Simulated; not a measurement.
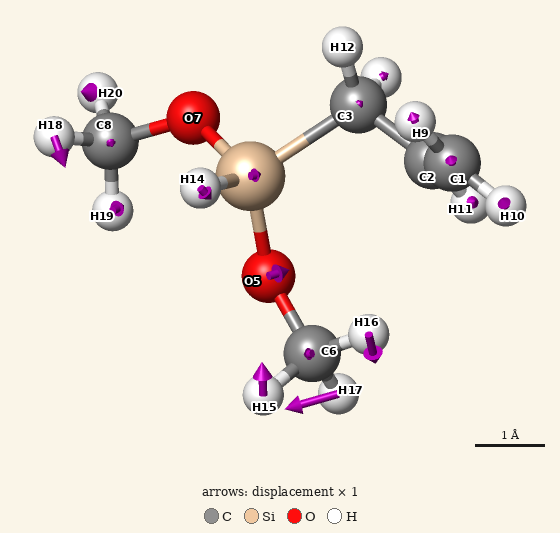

This is a relaxation of C5H12O2Si. The starting structure is drawn; purple arrows show the displacements, at their true length. The two geometries are superimposed by the best rigid fit.

The picture is a ball-and-stick view, seen at a tilt.

The start comes from GFN2-xTB.

These are results of RKS PBE0-D4/def2-TZVP, not measurements.

Input
```yaml
crystal:
  periodic: [false, false, false]
  atoms:
    - {symbol: C, position_ang: [0.905340, 2.814290, -1.034260]}
    - {symbol: C, position_ang: [0.812820, 2.048610, 0.039170]}
    - {symbol: C, position_ang: [1.434080, 0.706620, 0.181210]}
    - {symbol: Si, position_ang: [0.179920, -0.673600, -0.209890]}
    - {symbol: O, position_ang: [-1.273630, -0.477240, 0.494110]}
    - {symbol: C, position_ang: [-2.270690, 0.472690, 0.251960]}
    - {symbol: O, position_ang: [0.834470, -1.980840, 0.476040]}
    - {symbol: C, position_ang: [0.296880, -3.269790, 0.553040]}
    - {symbol: H, position_ang: [1.481390, 2.509310, -1.892330]}
    - {symbol: H, position_ang: [0.418900, 3.772870, -1.101470]}
    - {symbol: H, position_ang: [0.227210, 2.380880, 0.887530]}
    - {symbol: H, position_ang: [2.283640, 0.619310, -0.493880]}
    - {symbol: H, position_ang: [1.804420, 0.577800, 1.198320]}
    - {symbol: H, position_ang: [-0.001630, -0.820480, -1.660080]}
    - {symbol: H, position_ang: [-2.922710, 0.132020, -0.556010]}
    - {symbol: H, position_ang: [-1.842570, 1.436970, -0.026130]}
    - {symbol: H, position_ang: [-2.858870, 0.584540, 1.164260]}
    - {symbol: H, position_ang: [0.302560, -3.742090, -0.431850]}
    - {symbol: H, position_ang: [-0.728360, -3.240680, 0.924170]}
    - {symbol: H, position_ang: [0.916850, -3.851180, 1.236070]}
basis:
  gaussian: {orbitals: def2-TZVP}
hamiltonian: {xc: pbe0, dispersion: d4}
relax: {f_tol: 0.005, max_steps: 150}
```

Q: Which element moves most?

A: Hydrogen: up to 0.82 Å, against 0.38 Å for oxygen.

Q: What happened in the run?

A: Over 25 accepted moves (28 points after the start) the energy falls by 10.8 kJ/mol. The largest force component goes from 0.65 to 0.0046 eV/Å. The line search rejected the trial steps at points 6, 13, 15 of the run, counted from 0. H17 moves most after the best rigid fit: 0.82 Å. Largest moves by element: H 0.82 Å, O 0.38 Å, Si 0.20 Å, C 0.16 Å. Some distances before and after: C3–Si4 1.905 → 1.867 Å, Si4–H14 1.469 → 1.493 Å, Si4–O7 1.615 → 1.633 Å, Si4–O5 1.627 → 1.639 Å. Among the angles between lasting bonds that change: Si4–O7–C8 127.8° → 123.4°, Si4–O5–C6 130.1° → 125.7°, C3–Si4–O7 103.4° → 106.5°. Among other motions, groups turn about O5–C6 by about 55°, Si4–O5 by about 30°.

Run time: the PBE0-D4/def2-TZVP relaxation behind this (20 atoms in its input) needed 71 s of wall time on one NVIDIA H100 GPU, with 3 threads (processor not recorded). The GPU was shared, and the program was a development build.
